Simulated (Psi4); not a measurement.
**C2H5P (charge −1): single-point calculation**

The run: single-point calculation of C2H5P (vinyl phosphine), charge −1, multiplicity 2. Method and program: DSD-PBEP86/aug-cc-pVDZ, UKS (Psi4 1.11).

The run did not end well. The geometry is that of the parent species in another charge or spin state. The geometry comes from this level: GFN2-xTB.

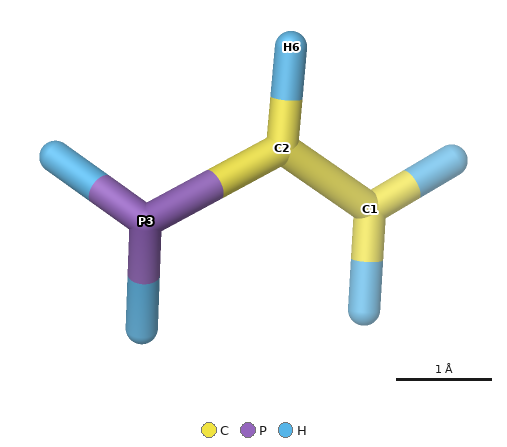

Figure 1. The input geometry (stick view, seen at an oblique angle; atoms are numbered from 1 in the order of the input). Bond lengths as drawn: C–C 1.32 Å, C–H 1.08 Å, C–P 1.82 Å and H–P 1.39 to 1.40 Å.

The input (job.in)
```
memory 1600 mb

molecule {
  -1 2
  C     -0.456890     0.776760    -0.845320
  C     -0.293950     0.341550     0.393630
  P      1.087320    -0.688610     0.969980
  H      0.217390     0.496990    -1.639420
  H     -1.271000     1.429250    -1.117350
  H     -0.965880     0.656190     1.183590
  H      1.393300    -1.236320    -0.274390
  H      0.289710    -1.775810     1.329280
  symmetry c1
}

set basis aug-cc-pVDZ
set reference uks
set puream true
set e_convergence 1e-09
set d_convergence 1e-08
set scf_type pk
set dft_radial_points 99
set dft_spherical_points 590
set num_frozen_docc 7
set maxiter 100
set mom_start 5

e = energy('dsd-pbep86')
```

Run on 1 thread of Intel Xeon (Granite Rapids), 16 GiB of memory available, shared host.

Command:
```bash
psi4 -i job.in -o job.out -n 1
```

The program's output
```
Psi4 1.11 release

   => Loading Basis Set <=

    Name: AUG-CC-PVDZ
    Role: ORBITAL
    Keyword: BASIS

         ---------------------------------------------------------
                                   SCF
                              UKS Reference
                        1 Threads,   1525 MiB Core
         ---------------------------------------------------------

  ==> Geometry <==

    Molecular point group: c1
    Full point group: C1

    Geometry (in Angstrom), charge = -1, multiplicity = 2:

       Center              X                  Y                   Z               Mass
    ------------   -----------------  -----------------  -----------------  -----------------
         C           -0.862289558008     0.915766554441    -1.246922141940    12.000000000000
         C           -0.699349558008     0.480556554441    -0.007972141940    12.000000000000
         P            0.681920441992    -0.549603445559     0.568377858060    30.973761998420
         H           -0.188009558008     0.635996554441    -2.041022141940     1.007825032230
         H           -1.676399558008     1.568256554441    -1.518952141940     1.007825032230
         H           -1.371279558008     0.795196554441     0.781987858060     1.007825032230
         H            0.987900441992    -1.097313445559    -0.675992141940     1.007825032230
         H           -0.115689558008    -1.636803445559     0.927677858060     1.007825032230

  Running in c1 symmetry.

  Rotational constants: A =      1.37320  B =      0.18487  C =      0.16863 [cm^-1]
  Rotational constants: A =  41167.44321  B =   5542.32682  C =   5055.32868 [MHz]
  Nuclear repulsion =   96.947607697767722

  Charge       = -1
  Multiplicity = 2
  Electrons    = 33
  Nalpha       = 17
  Nbeta        = 16

  ==> Algorithm <==

  SCF Algorithm Type is PK.
  DIIS enabled.
  MOM enabled.
  Fractional occupation disabled.
  Guess Type is SAD.
  Energy threshold   = 1.00e-09
  Density threshold  = 1.00e-08
  Integral threshold = 1.00e-12

  ==> Primary Basis <==

  Basis Set: AUG-CC-PVDZ
    Blend: AUG-CC-PVDZ
    Number of shells: 54
    Number of basis functions: 118
    Number of Cartesian functions: 124
    Spherical Harmonics?: true
    Max angular momentum: 2

  ==> DFT Potential <==

   => LibXC <=

    Version 7.1.2

   => Composite Functional: DSD-PBEP86 <=

    DSD-PBEP86 SCS Double Hybrid XC Functional (not dispersion corrected)

    Deriv               =              1
    GGA                 =           TRUE
    Meta                =          FALSE

    Exchange Hybrid     =           TRUE
    MP2 Hybrid          =           TRUE

   => Exchange Functionals <=

    0.2800     XC_GGA_X_PBE

   => Exact (HF) Exchange <=

    0.7200               HF

   => Correlation Functionals <=

    0.4400     XC_GGA_C_P86

   => MP2 Correlation <=

    MP2 SCS Hybrid      =           TRUE
    MP2 OS Alpha        =       0.510000
    MP2 SS Alpha        =       0.360000

   => LibXC Density Thresholds  <==

    XC_GGA_C_P86:  1.00E-15
    XC_GGA_X_PBE:  1.00E-15

   => Molecular Quadrature <=

    Radial Scheme          =       TREUTLER
    Pruning Scheme         =           NONE
    Nuclear Scheme         =       TREUTLER

    Blocking Scheme        =         OCTREE
    BS radius alpha        =              1
    Pruning alpha          =              1
    Radial Points          =             99
    Spherical Points       =            590
    Total Points           =         447886
    Total Blocks           =           3192
    Max Points             =            256
    Max Functions          =            118
    Weights Tolerance      =       1.00E-15

  ==> Integral Setup <==

  Using in-core PK algorithm.
   Calculation information:
      Number of atoms:                   8
      Number of AO shells:              54
      Number of primitives:            138
      Number of atomic orbitals:       124
      Number of basis functions:       118

      Integral cutoff                 1.00e-12
      Number of threads:                 1

  Performing in-core PK
  Using 49301462 doubles for integral storage.
  We computed 1102761 shell quartets total.
  Whereas there are 1103355 unique shell quartets.

  ==> DiskJK: Disk-Based J/K Matrices <==

    J tasked:                  Yes
    K tasked:                  Yes
    wK tasked:                  No
    Memory [MiB]:             1029
    Schwarz Cutoff:          1E-12

  Cached 7.1% of DFT collocation blocks in 0.103 [GiB].

  Minimum eigenvalue in the overlap matrix is 6.6189958089E-05.
  Reciprocal condition number of the overlap matrix is 6.2678746860E-06.
    Using symmetric orthogonalization.

  ==> Pre-Iterations <==

  SCF Guess: Superposition of Atomic Densities via on-the-fly atomic UHF (no occupation information).

   -------------------------
    Irrep   Nso     Nmo
   -------------------------
     A        118     118
   -------------------------
    Total     118     118
   -------------------------

  ==> Iterations <==

                        Total Energy        Delta E     RMS |[F,P]|

   @UKS iter SAD:  -419.26120890035031   -4.19261e+02   0.00000e+00
   @UKS iter   1:  -419.38531893227980   -1.24110e-01   6.47928e-03 ADIIS/DIIS
   @UKS iter   2:  -418.66218250206316    7.23136e-01   9.22884e-03 ADIIS/DIIS
   @UKS iter   3:  -419.72854359779336   -1.06636e+00   1.60029e-03 ADIIS/DIIS
   @UKS iter   4:  -419.76381838981547   -3.52748e-02   2.73471e-04 ADIIS/DIIS
   @UKS iter   5:  -419.76770417023204   -3.88578e-03   2.48437e-04 ADIIS/DIIS/MOM
   @UKS iter   6:  -419.77015233833936   -2.44817e-03   2.40451e-04 ADIIS/DIIS/MOM
   @UKS iter   7:  -419.77325342196991   -3.10108e-03   2.59490e-04 ADIIS/DIIS/MOM
   @UKS iter   8:  -419.77221145782829    1.04196e-03   2.49292e-04 ADIIS/DIIS/MOM
   @UKS iter   9:  -419.76666749200768    5.54397e-03   3.15491e-04 ADIIS/DIIS/MOM
[... 81 lines of further cycles ...]
   @UKS iter  91:  -419.76941681077108   -2.73877e-09   1.81456e-07 DIIS/MOM
   @UKS iter  92:  -419.76941681413200   -3.36092e-09   1.82814e-07 DIIS/MOM
   @UKS iter  93:  -419.76941681597691   -1.84491e-09   1.64633e-07 DIIS/MOM
   @UKS iter  94:  -419.76941681576477    2.12140e-10   1.78751e-07 DIIS/MOM
   @UKS iter  95:  -419.76941679868571    1.70791e-08   1.10203e-07 DIIS/MOM
   @UKS iter  96:  -419.76941678840313    1.02826e-08   6.00687e-08 DIIS/MOM
   @UKS iter  97:  -419.76941678734005    1.06309e-09   4.86715e-08 DIIS/MOM
   @UKS iter  98:  -419.76941678760363   -2.63583e-10   4.38558e-08 DIIS/MOM
   @UKS iter  99:  -419.76941678756225    4.13820e-11   4.20052e-08 DIIS/MOM
   @UKS iter 100:  -419.76941678790530   -3.43050e-10   4.88653e-08 DIIS/MOM

PsiException: Could not converge SCF iterations in 100 iterations.

  Failed to converge.

psi4.driver.p4util.exceptions.SCFConvergenceError: Could not converge SCF iterations in 100 iterations.

Printing out the relevant lines from the Psithon --> Python processed input file:
    core.set_global_option("DFT_RADIAL_POINTS", 99)
    core.set_global_option("DFT_SPHERICAL_POINTS", 590)
    core.set_global_option("NUM_FROZEN_DOCC", 7)
    core.set_global_option("MAXITER", 100)
    core.set_global_option("MOM_START", 5)
--> e = energy('dsd-pbep86')

!-------------------------------------------------------!
!                                                       !
!  Could not converge SCF iterations in 100 iterations. !
!                                                       !
!-------------------------------------------------------!

    Psi4 run time: 0:03:28.96
```

Outcome

- outcome: not converged
- wall time: 3.5 min
- peak memory: 0.79 GiB

Diagnosis

The run did not converge: “Could not converge SCF iterations in 100 iterations.” Its last values are not results. The record of the run, not the program, notes: occupations held by overlap or a lasting level shift; may not be the lowest state.
